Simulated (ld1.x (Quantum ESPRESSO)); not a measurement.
# Ga: generating and testing a PAW potential

Aim: build the potential from the settings below, then test how well it stands in for the atom: other configurations, scattering, ghost states and the plane-wave cutoff that it needs.

Program: ld1.x (Quantum ESPRESSO) 7.5. Reference atom: PBE, scalar-relativistic, spherical and spin-unpolarised. All values are calculated.

### 1 The atom and the settings

Typed settings, in words:

```json
{"element": "gallium (Ga, Z = 31)", "type": "PAW", "frozen core": "[Ar]", "valence charge": "13", "reference configuration": "3d10 4s2 4p0.75 (charge +0.25)", "partial waves": "4s (bound): rcut 1.50, rcutus 2.05 bohr; 4s channel at 4.4 Ry: rcut 1.50, rcutus 2.05 bohr; 4p (bound): rcut 2.25, rcutus 2.95 bohr; 4p channel at 5 Ry: rcut 2.25, rcutus 2.95 bohr; 3d (bound): rcut 0.75, rcutus 1.00 bohr; 3d channel at -1.1 Ry: rcut 0.75, rcutus 1.00 bohr", "local potential": "all-electron potential smoothed inside 1.40 bohr (lloc = -2)", "core correction": "Bessel-smoothed model core inside 0.90 bohr", "augmentation charge": "PSQ, inside the norm-conserving radii"}
```

The nodes and maxima of the atom's own shells, from an earlier all-electron run, set the scale for the radii.

All-electron outer shells of the reference configuration (PBE, scalar-relativistic, ld1.x):

```json
{"shell": "3s", "level (eV)": "-149.96", "outermost node (bohr)": "0.27", "outermost maximum (bohr)": "0.56"}
{"shell": "3p", "level (eV)": "-100.69", "outermost node (bohr)": "0.24", "outermost maximum (bohr)": "0.56"}
{"shell": "3d", "level (eV)": "-20.99", "outermost node (bohr)": "–", "outermost maximum (bohr)": "0.53"}
{"shell": "4s", "level (eV)": "-10.62", "outermost node (bohr)": "0.81", "outermost maximum (bohr)": "1.87"}
{"shell": "4p", "level (eV)": "-4.04", "outermost node (bohr)": "0.87", "outermost maximum (bohr)": "2.47"}
```

### 2 Generating the potential

Ga.in

```
 &input
   title='Ga', zed=31., rel=1, dft='PBE', iswitch=3,
   config='[Ar] 3d10 4s2 4p0.75',
   nld=3, rlderiv=3.20, eminld=-4.0, emaxld=5.0, deld=0.02
 /
 &inputp
   pseudotype=3, lpaw=.true., tm=.true., lloc=-2, rcloc=1.40,
   nlcc=.true., new_core_ps=.true., rcore=0.90,
   which_augfun='PSQ', rmatch_augfun_nc=.true.,
   file_pseudopw='Ga.UPF', file_wfcaegen='ae.wfc', file_wfcncgen='nc.wfc', file_beta='beta', file_chi='chi', file_wfcusgen='us.wfc'
 /
6
4S  1  0   2.00   0.00  1.50  2.05  0.0
4S  1  0   0.00   4.40  1.50  2.05  0.0
4P  2  1   0.75   0.00  2.25  2.95  0.0
4P  2  1   0.00   5.00  2.25  2.95  0.0
3D  3  2  10.00   0.00  0.75  1.00  0.0
3D  3  2   0.00  -1.10  0.75  1.00  0.0
 &test
   configts(1)='3d10 4s2 4p0.75'
 /
```

Run with:

```
$ ld1.x < Ga.in > Ga.out
```

Output in Ga.out (without the banner and most projector matrices):

```text
     Program LD1 v.7.5
     --------------------------- All-electron run ----------------------------

     Ga
     scalar relativistic calculation

     atomic number is 31.00
     dft =PBE   lsd =0 sic =0 latt =0  beta=0.20 tr2=1.0E-14
     Exchange-correlation= PBE
                           (   1   4   3   4   0   0   0)
     mesh =1205 r(mesh) = 101.09016 a.u. xmin = -7.00 dx = 0.01250
     1 Ry =  13.60569312 eV, c = 137.03599908

     n l     nl                  e(Ry)          e(Ha)          e(eV)
     1 0     1S 1( 2.00)      -752.0238      -376.0119    -10231.8048
     2 0     2S 1( 2.00)       -92.9137       -46.4569     -1264.1557
     2 1     2P 1( 6.00)       -80.8976       -40.4488     -1100.6685
     3 0     3S 1( 2.00)       -11.0217        -5.5109      -149.9580
     3 1     3P 1( 6.00)        -7.4007        -3.7004      -100.6921
     3 2     3D 1(10.00)        -1.5424        -0.7712       -20.9860
     4 0     4S 1( 2.00)        -0.7809        -0.3905       -10.6248
     4 1     4P 1( 0.75)        -0.2970        -0.1485        -4.0412

     final scf error:  4.8E-15 reached in  32 iterations

     Etot =   -3887.818520 Ry,   -1943.909260 Ha,  -52896.465706 eV

     Ekin =    3953.925402 Ry,    1976.962701 Ha,   53795.895654 eV
     Encl =   -9365.063571 Ry,   -4682.531786 Ha, -127418.181028 eV
     Eh   =    1674.179164 Ry,     837.089582 Ha,   22778.367939 eV
     Exc  =    -150.859515 Ry,     -75.429758 Ha,   -2052.548272 eV

     normalization and overlap integrals

     s(1S/1S) =  1.000000  <r> =   0.0486  <r2> =    0.0032  r(max) =   0.0319
     s(2S/2S) =  1.000000  <r> =   0.2178  <r2> =    0.0560  r(max) =   0.1833
     s(2P/2P) =  1.000000  <r> =   0.1907  <r2> =    0.0446  r(max) =   0.1464
     s(3S/3S) =  1.000000  <r> =   0.6518  <r2> =    0.4906  r(max) =   0.5647
     s(3P/3P) =  1.000000  <r> =   0.6791  <r2> =    0.5442  r(max) =   0.5647
     s(3D/3D) =  1.000000  <r> =   0.8101  <r2> =    0.8612  r(max) =   0.5305
     s(4S/4S) =  1.000000  <r> =   2.3126  <r2> =    6.2073  r(max) =   1.8748
     s(4P/4P) =  1.000000  <r> =   3.2419  <r2> =   12.5592  r(max) =   2.4683

     ------------------------ End of All-electron run ------------------------

     --------------------- Generating PAW atomic setup --------------------

      Generating local potential from pseudized AE potential:
      Matching radius rcloc =   1.4000
      Enforcing V''(0)=0 (lloc=-2)

      Local pseudo, rcloc= 1.406 Estimated cut-off energy=    16.14 Ry

      Computing core charge for nlcc:

       r > 0.91 : true rho core
      Core charge pseudized with two Bessel functions
      Integrated core pseudo-charge :   9.98
      Wfc-us  4S rcutus= 2.046  Estimated cut-off energy=    10.87 Ry
      Wfc-us  4S rcutus= 2.046  Estimated cut-off energy=    24.02 Ry
      Wfc-us  4P rcutus= 2.977  Estimated cut-off energy=     8.66 Ry
      Wfc-us  4P rcutus= 2.977  Estimated cut-off energy=    11.63 Ry
      Wfc-us  3D rcutus= 0.991  Estimated cut-off energy=   117.57 Ry
      Wfc-us  3D rcutus= 0.991  Estimated cut-off energy=   120.07 Ry

     Required augmentation: PSQ   radius:    2.950000

     Q pseudized with Bessel functions
     Expected ecutrho=     721.1017 due to l1=  2   l2=  2

     Estimated PAW energy = -277.655495 Ryd

     The PAW screened D coefficients
     1.35753     1.24228     0.00000     0.00000     0.00000     0.00000
     1.24228     1.49198     0.00000     0.00000     0.00000     0.00000
     0.00000     0.00000     0.27903     0.29025     0.00000     0.00000
     0.00000     0.00000     0.29025     0.50880     0.00000     0.00000
     0.00000     0.00000     0.00000     0.00000    -7.38350    -4.29106
     0.00000     0.00000     0.00000     0.00000    -4.29106    -2.49376

     The PAW descreened D coefficients (US)
     0.52701     0.66081     0.00000     0.00000     0.00000     0.00000
     0.66081     0.53105     0.00000     0.00000     0.00000     0.00000
     0.00000     0.00000    -0.03590    -0.17618     0.00000     0.00000
     0.00000     0.00000    -0.17618     0.31069     0.00000     0.00000
     0.00000     0.00000     0.00000     0.00000    -5.11907    -2.92643
     0.00000     0.00000     0.00000     0.00000    -2.92643    -1.67163

     ------------------- End of pseudopotential generation -------------------

     [... the all-electron block is printed once more ...]


     Computing logarithmic derivative in   3.18924
     Computing logarithmic derivative in   3.18924
     Computing the partial wave expansion
     R is outside the sphere for l=    0 j= 0.00
     R is outside the sphere for l=    0 j= 0.00
     R is outside the sphere for l=    1 j= 0.00
     R is outside the sphere for l=    1 j= 0.00
     R is outside the sphere for l=    2 j= 0.00
     R is outside the sphere for l=    2 j= 0.00

     ---------------------- Testing the pseudopotential ----------------------

     Ga
     scalar relativistic calculation

     atomic number is 31.00   valence charge is 13.00
     dft = SLA  PW   PBX  PBC   lsd =0 sic =0 latt =0  beta=0.20 tr2=1.0E-14
     mesh =1205 r(mesh) = 101.09016 xmin = -7.00 dx = 0.01250

     n l     nl             e AE (Ry)        e PS (Ry)    De AE-PS (Ry)
     3 2     3D   1(10.00)       -1.54244       -1.54246        0.00002
     1 0     4S   1( 2.00)       -0.78090       -0.78091        0.00000
     2 1     4P   1( 0.75)       -0.29703       -0.29703        0.00000

     eps = 5.9E-16  iter =  4

     Etot =   -3887.818520 Ry,   -1943.909260 Ha,  -52896.465706 eV
     Etotps =  -277.655558 Ry,    -138.827779 Ha,   -3777.696322 eV

     Ekin =     268.560056 Ry,     134.280028 Ha,    3653.945706 eV
     Encl =    -539.160082 Ry,    -269.580041 Ha,   -7335.646621 eV
     Ehrt =     143.803951 Ry,      71.901976 Ha,    1956.552434 eV
     Ecxc =    -150.859484 Ry,     -75.429742 Ha,   -2052.547841 eV
     (Ecc =     -23.875603 Ry,     -11.937801 Ha,    -324.844126 eV)

     ---------------------- End of pseudopotential test ----------------------
```

Run time: 1.6 s. Hardware: 1 thread of Neoverse-V2, shared host. This counts the later configuration tests of the new file too.

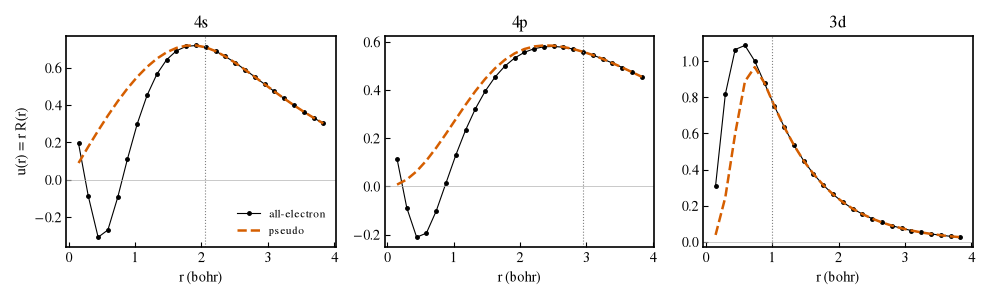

All-electron and pseudo partial waves (4s, 4p, 3d), with the matching radii dotted. The curves join 26 sampled radii, too few to resolve the innermost nodes.

(Part 1 of 2 ends here.)
